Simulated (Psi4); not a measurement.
**Polarizability calculation of GeHF**

- system: GeHF
- method: CAM-B3LYP/pcseg-4, RKS (Psi4 1.11)

The geometry comes from this level: PBE0-D4/def2-TZVP.

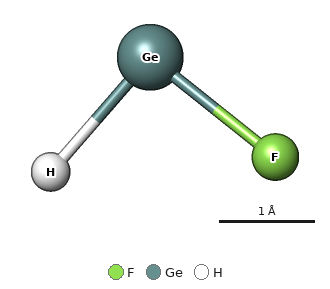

Fig. 1: The structure (ball-and-stick view, seen at a tilt). Sticks mark near contacts.

The input (run.py):
```python
import psi4

psi4.set_memory('1600 MB')
psi4.set_num_threads(1)
psi4.core.set_output_file('output.dat', False)

mol = psi4.geometry("""
0 1
F      0.672100     1.012600     0.469700
Ge    -0.657900     0.195200    -0.335600
H     -0.025200    -1.272700    -0.147400
symmetry c1
""")

psi4.set_options({
    'basis': 'pcseg-4',
    'reference': 'rks',
    'puream': True,
    'scf_type': 'df',
    'dft_radial_points': 99,
    'dft_spherical_points': 590,
})

e, wfn = psi4.properties("CAM-B3LYP", properties=['dipole_polarizabilities'], return_wfn=True)
print(f'total energy {e:.8f} hartree = {e * 27.211386:.5f} eV')
for k, v in sorted(psi4.core.scalar_variables().items()):
    print(f'{k:45s} {v:18.10f}')
```

Hardware: 1 thread of AMD EPYC (Zen 5), 16 GiB of memory available, shared host.

Launched with:
```bash
python run.py
```

The program's output:
```
=> Loading Basis Set <=

    Name: PCSEG-4
    Role: ORBITAL
    Keyword: BASIS

         ---------------------------------------------------------
                                   SCF
                              RKS Reference
                        1 Threads,   1525 MiB Core
         ---------------------------------------------------------

  ==> Geometry <==

    Molecular point group: c1
    Full point group: Cs

    Geometry (in Angstrom), charge = 0, multiplicity = 1:

       Center              X                  Y                   Z               Mass
    ------------   -----------------  -----------------  -----------------  -----------------
         F            1.231923120190     0.670657292439     0.000000000000    18.998403162730
         GE          -0.321046098936    -0.150218736233     0.000000000000    73.921177761000
         H            0.324990584252    -1.624361044145    -0.000000000000     1.007825032230

  Running in c1 symmetry.

  Rotational constants: A =      6.59596  B =      0.35963  C =      0.34104 [cm^-1]
  Rotational constants: A = 197741.99294  B =  10781.45790  C =  10224.01539 [MHz]
  Nuclear repulsion =   99.212640357430828

  Charge       = 0
  Multiplicity = 1
  Electrons    = 42
  Nalpha       = 21
  Nbeta        = 21

  ==> Algorithm <==

  SCF Algorithm Type is DF.
  DIIS enabled.
  MOM disabled.
  Fractional occupation disabled.
  Guess Type is SAD.
  Energy threshold   = 1.00e-06
  Density threshold  = 1.00e-06
  Integral threshold = 1.00e-12

  ==> Primary Basis <==

  Basis Set: PCSEG-4
    Blend: PCSEG-4
    Number of shells: 67
    Number of basis functions: 273
    Number of Cartesian functions: 364
    Spherical Harmonics?: true
    Max angular momentum: 5

  ==> DFT Potential <==

   => LibXC <=

    Version 7.1.2

   => Composite Functional: CAM-B3LYP <=

    CAM-B3LYP Hyb-GGA Exchange-Correlation Functional

    Deriv               =              1
    GGA                 =           TRUE
    Meta                =          FALSE

    Exchange Hybrid     =           TRUE
    MP2 Hybrid          =          FALSE

   => Exchange Functionals <=

    0.3500         Becke 88 [omega = 0.3300]
    0.4600   Short-range recipe for B88 functional - erf [omega = 0.3300]

   => Exact (HF) Exchange <=

    0.4600            HF,LR [omega = 0.3300]
    0.1900               HF

   => Correlation Functionals <=

    0.1900   Vosko, Wilk & Nusair (VWN5)
    0.8100   Lee, Yang & Parr

   => LibXC Density Thresholds  <==

    XC_HYB_GGA_XC_CAM_B3LYP:  1.00E-14

   => Molecular Quadrature <=

    Radial Scheme          =       TREUTLER
    Pruning Scheme         =           NONE
    Nuclear Scheme         =       TREUTLER

    Blocking Scheme        =         OCTREE
    BS radius alpha        =              1
    Pruning alpha          =              1
    Radial Points          =             99
    Spherical Points       =            590
    Total Points           =         169989
    Total Blocks           =           1315
    Max Points             =            256
    Max Functions          =            266
    Weights Tolerance      =       1.00E-15

   => Loading Basis Set <=

    Name: (PCSEG-4 AUX)
    Role: JKFIT
    Keyword: DF_BASIS_SCF

  ==> Integral Setup <==

  DFHelper Memory: AOs need 0.818 GiB; user supplied 0.818 GiB.
  SCF_SUBTYPE=INCORE selected. In-core MEM_DF algorithm will be used.
  Using in-core AOs.

  ==> MemDFJK: Density-Fitted J/K Matrices <==

    J tasked:                   Yes
    K tasked:                   Yes
    wK tasked:                  Yes
    Omega:                3.300E-01
    Memory [MiB]:               837
    Algorithm:                 Core
    Schwarz Cutoff:           1E-12
    Mask sparsity (%):       2.0931
    Fitting Condition:        1E-10

   => Auxiliary Basis Set <=

  Basis Set: (PCSEG-4 AUX)
    Blend: CC-PV5Z-JKFIT
    Number of shells: 105
    Number of basis functions: 487
    Number of Cartesian functions: 698
    Spherical Harmonics?: true
    Max angular momentum: 6

  Cached 25.0% of DFT collocation blocks in 0.247 [GiB].

  Minimum eigenvalue in the overlap matrix is 7.4578966495E-05.
  Reciprocal condition number of the overlap matrix is 1.0988355560E-05.
    Using symmetric orthogonalization.

  ==> Pre-Iterations <==

  SCF Guess: Superposition of Atomic Densities via on-the-fly atomic UHF (no occupation information).

   -------------------------
    Irrep   Nso     Nmo
   -------------------------
     A        273     273
   -------------------------
    Total     273     273
   -------------------------

  ==> Iterations <==

                           Total Energy        Delta E     RMS |[F,P]|

   @DF-RKS iter SAD: -2173.90460127601136   -2.17390e+03   0.00000e+00
   @DF-RKS iter   1: -2176.22537779475078   -2.32078e+00   1.12161e-02 DIIS/ADIIS
   @DF-RKS iter   2: -2174.42010258691289    1.80528e+00   1.88207e-02 DIIS/ADIIS
   @DF-RKS iter   3: -2177.65406702855626   -3.23396e+00   6.29730e-04 DIIS/ADIIS
   @DF-RKS iter   4: -2177.65751070830675   -3.44368e-03   3.04142e-04 DIIS/ADIIS
   @DF-RKS iter   5: -2177.65919695744833   -1.68625e-03   6.96166e-05 DIIS
   @DF-RKS iter   6: -2177.65930697556769   -1.10018e-04   1.11049e-05 DIIS
   @DF-RKS iter   7: -2177.65930994639712   -2.97083e-06   2.12921e-06 DIIS
   @DF-RKS iter   8: -2177.65931017343746   -2.27040e-07   3.02381e-07 DIIS
  Energy and wave function converged.

  ==> Post-Iterations <==

   Electrons on quadrature grid:
      Ntotal   =   42.0000000511 ; deviation = 5.109e-08

    Orbital Energies [Eh]
    ---------------------

    Doubly Occupied:

       1A   -398.741569     2A    -49.810004     3A    -44.329088
       4A    -44.326504     5A    -44.325021     6A    -24.723542
       7A     -6.314664     8A     -4.493536     9A     -4.486304
      10A     -4.480883    11A     -1.327250    12A     -1.315374
      13A     -1.310978    14A     -1.310465    15A     -1.304592
      16A     -1.214211    17A     -0.613349    18A     -0.491850
      19A     -0.483828    20A     -0.460472    21A     -0.317202

    Virtual:

      22A     -0.070130    23A      0.010637    24A      0.032778
      25A      0.064279    26A      0.076180    27A      0.102799
      28A      0.113319    29A      0.134258    30A      0.163136
      31A      0.166851    32A      0.173307    33A      0.209254
      34A      0.248646    35A      0.276506    36A      0.283567
      37A      0.288096    38A      0.335915    39A      0.364118
      40A      0.377256    41A      0.377675    42A      0.381871
      43A      0.419604    44A      0.479057    45A      0.498367
      46A      0.510643    47A      0.536962    48A      0.579159
      49A      0.581026    50A      0.656803    51A      0.680212
      52A      0.715784    53A      0.734082    54A      0.764368
      55A      0.774999    56A      0.790682    57A      0.831137
      58A      0.838593    59A      0.861215    60A      0.877603
      61A      0.911032    62A      0.915953    63A      1.015555
      64A      1.055581    65A      1.087832    66A      1.131206
      67A      1.148282    68A      1.162312    69A      1.220960
      70A      1.274188    71A      1.292955    72A      1.304152
      73A      1.321686    74A      1.342207    75A      1.356952
      76A      1.377279    77A      1.423877    78A      1.450937
      79A      1.465866    80A      1.485811    81A      1.551477
      82A      1.681460    83A      1.703428    84A      1.734841
      85A      1.745705    86A      1.793948    87A      1.795103
      88A      1.835019    89A      1.863448    90A      1.884046
      91A      1.914343    92A      1.953392    93A      1.983360
      94A      2.059083    95A      2.101984    96A      2.104907
      97A      2.179365    98A      2.225364    99A      2.228145
     100A      2.277067   101A      2.296260   102A      2.331754
     103A      2.399775   104A      2.416558   105A      2.490665
     106A      2.586000   107A      2.624579   108A      2.652163
     109A      2.665113   110A      2.748237   111A      2.755907
     112A      2.779699   113A      2.850409   114A      2.957004
     115A      2.992878   116A      3.020767   117A      3.108858
     118A      3.157790   119A      3.173910   120A      3.174882
     121A      3.193203   122A      3.244533   123A      3.261302
     124A      3.351534   125A      3.352132   126A      3.384112
     127A      3.439319   128A      3.470014   129A      3.476739
     130A      3.540119   131A      3.552522   132A      3.620910
     133A      3.775686   134A      3.868024   135A      3.868962
     136A      3.960541   137A      4.028589   138A      4.034435
     139A      4.125370   140A      4.188332   141A      4.280667
     142A      4.538434   143A      4.631898   144A      4.677276
     145A      4.750024   146A      4.839715   147A      4.971305
     148A      5.155265   149A      5.225258   150A      5.246348
     151A      5.272580   152A      5.310295   153A      5.332318
     154A      5.367150   155A      5.533267   156A      5.736961
     157A      5.774582   158A      5.811608   159A      5.947195
     160A      6.081291   161A      6.161552   162A      6.191780
     163A      6.207668   164A      6.329654   165A      6.380094
     166A      6.580624   167A      6.620751   168A      6.648487
     169A      6.655865   170A      6.661169   171A      6.677178
     172A      6.720540   173A      6.740480   174A      6.788892
     175A      6.827485   176A      6.855734   177A      6.920943
     178A      7.297564   179A      7.298443   180A      7.406086
     181A      7.449459   182A      7.675160   183A      7.797042
     184A      7.849117   185A      8.037155   186A      8.052277
     187A      8.079643   188A      8.185246   189A      8.366368
     190A      8.487763   191A      8.499095   192A      8.631218
     193A      8.754202   194A      8.846595   195A      8.908266
     196A      9.315784   197A      9.393197   198A      9.620556
     199A     10.001872   200A     10.970649   201A     12.226250
     202A     12.254953   203A     12.445962   204A     12.470379
     205A     12.493230   206A     12.532142   207A     12.780561
     208A     12.813773   209A     12.860966   210A     12.898500
     211A     12.899771   212A     12.907634   213A     12.907640
     214A     12.921622   215A     12.925273   216A     12.938290
     217A     12.954851   218A     12.995506   219A     13.012444
     220A     13.106250   221A     13.132815   222A     13.175470
     223A     13.227461   224A     15.143106   225A     15.157977
     226A     15.285403   227A     15.313473   228A     15.481440
     229A     15.527578   230A     15.740678   231A     16.041302
     232A     16.142175   233A     16.212136   234A     16.272009
     235A     16.314149   236A     16.570069   237A     16.682443
     238A     16.931775   239A     16.932626   240A     16.940384
     241A     16.948879   242A     17.011268   243A     17.030898
     244A     17.166028   245A     17.174301   246A     17.243858
     247A     20.373891   248A     20.373959   249A     20.419356
     250A     20.436092   251A     20.612078   252A     20.646748
     253A     20.856333   254A     20.899164   255A     20.941755
     256A     23.281635   257A     23.371234   258A     24.000219
     259A     30.458200   260A     30.480563   261A     30.675391
     262A     30.718878   263A     30.918477   264A     61.059180
     265A     67.864210   266A     90.990951   267A     91.052812
     268A     91.500464   269A     91.621185   270A     91.638172
     271A     91.769372   272A     91.803248   273A     91.946022

    Final Occupation by Irrep:
              A
    DOCC [    21 ]
    NA   [    21 ]
    NB   [    21 ]

  @DF-RKS Final Energy: -2177.65931017343746

   => Energetics <=

    Nuclear Repulsion Energy =             99.2126403574308284
    One-Electron Energy =               -3233.1555102086499573
    Two-Electron Energy =                1026.1707525737888318
    DFT Exchange-Correlation Energy =     -69.8871928960072353
    Empirical Dispersion Energy =           0.0000000000000000
    VV10 Nonlocal Energy =                  0.0000000000000000
    Total Energy =                      -2177.6593101734374613

Computation Completed

Properties will be evaluated at   0.000000,   0.000000,   0.000000 [a0]

Properties computed using the CAM-B3LYP density matrix

 Multipole Moments:

 ------------------------------------------------------------------------------------
     Multipole            Electronic (a.u.)      Nuclear  (a.u.)        Total (a.u.)
 ------------------------------------------------------------------------------------

 L = 1.  Multiply by 2.5417464519 to convert [e a0] to [Debye]
 Dipole X            :         -2.8623035            2.1520645           -0.7102390
 Dipole Y            :          0.4107420           -0.7472827           -0.3365407
 Dipole Z            :          0.0000000           -0.0000000            0.0000000
 Magnitude           :                                                    0.7859383

 ------------------------------------------------------------------------------------

         ---------------------------------------------------------
                       CPSCF Linear Response Solver
         ---------------------------------------------------------

   ==> Requested Responses <==

    Dipole polarizabilities

   ==> Coupled-Perturbed RKS Solver <==

    Maxiter             =         100
    Convergence         =   1.000E-06
    Number of equations =           3
   -----------------------------------------------------
     Iter   Residual RMS      Max RMS  Remain  Time [s]
   -----------------------------------------------------
    Guess      2.536e+00    2.734e+00       3         7
        1      1.322e+00    1.488e+00       3        14
        2      4.383e-01    5.314e-01       3        20
        3      1.350e-01    1.667e-01       3        27
        4      4.047e-02    5.586e-02       3        34
        5      1.293e-02    1.890e-02       3        41
        6      3.039e-03    3.901e-03       3        47
        7      6.416e-04    8.624e-04       3        54
        8      1.815e-04    2.946e-04       3        60
        9      4.885e-05    7.108e-05       3        67
       10      1.764e-05    2.717e-05       3        74
       11      5.718e-06    9.474e-06       2        81
       12      9.390e-07    1.386e-06       2        85
       13      2.150e-07    2.261e-07       0        90
   -----------------------------------------------------

    Solver has converged.

   ==> Response Properties <==

    => Dipole polarizabilities <=

              X          Y          Z
    ----- ---------- ---------- ----------
      X     33.85695   -2.55145   -0.00000
      Y     -2.55141   38.68218   -0.00000
      Z      0.00000   -0.00000   28.65482

	total time  =        112 seconds =       1.87 minutes
```

Standard output:
```
total energy -2177.65931017 hartree = -59257.12807 eV
CURRENT ENERGY                                  -2177.6593101734
CURRENT REFERENCE ENERGY                        -2177.6593101734
DD SOLVATION ENERGY                                 0.0000000000
DFT FUNCTIONAL TOTAL ENERGY                     -2177.6593101734
DFT TOTAL ENERGY                                -2177.6593101734
DFT VV10 ENERGY                                     0.0000000000
DFT XC ENERGY                                     -69.8871928960
DIPOLE POLARIZABILITY XX                           33.8569501671
DIPOLE POLARIZABILITY XY                           -2.5514484994
DIPOLE POLARIZABILITY XZ                           -0.0000000030
DIPOLE POLARIZABILITY YX                           -2.5514080671
DIPOLE POLARIZABILITY YY                           38.6821810765
DIPOLE POLARIZABILITY YZ                           -0.0000000023
DIPOLE POLARIZABILITY ZX                            0.0000000002
DIPOLE POLARIZABILITY ZY                           -0.0000000003
DIPOLE POLARIZABILITY ZZ                           28.6548183328
GRID ELECTRONS ALPHA                               21.0000000255
GRID ELECTRONS BETA                                21.0000000255
GRID ELECTRONS TOTAL                               42.0000000511
NUCLEAR REPULSION ENERGY                           99.2126403574
ONE-ELECTRON ENERGY                             -3233.1555102086
PCM POLARIZATION ENERGY                             0.0000000000
PE ENERGY                                           0.0000000000
SCF ITERATION ENERGY                            -2177.6593101734
SCF ITERATIONS                                      8.0000000000
SCF TOTAL ENERGY                                -2177.6593101734
TWO-ELECTRON ENERGY                              1026.1707525738
XC GRID RADIAL POINTS                              99.0000000000
XC GRID SPHERICAL POINTS                          590.0000000000
XC GRID TOTAL POINTS                           169989.0000000000
```

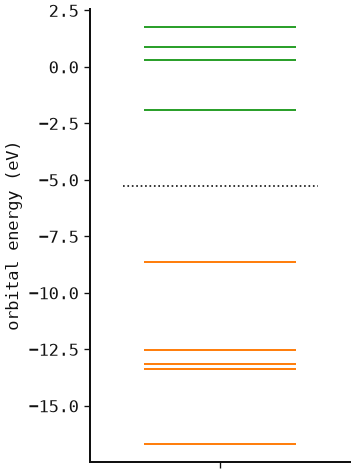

Fig. 2: Orbital energies near the frontier; the dotted line parts filled from empty levels, and levels within 0.02 eV of each other stand side by side. Highest filled −8.63 eV, lowest empty −1.91 eV, 6.72 eV apart.

Summary:

```json
{"quantity": "outcome", "value": "converged"}
{"quantity": "total energy", "value": "−2177.659310 hartree"}
{"quantity": "basis functions", "value": "273"}
{"quantity": "HOMO", "value": "−8.63 eV"}
{"quantity": "LUMO", "value": "−1.91 eV"}
{"quantity": "dipole moment", "value": "2.00 D"}
{"quantity": "wall time", "value": "1.9 min"}
{"quantity": "peak memory", "value": "1.5 GiB"}
```
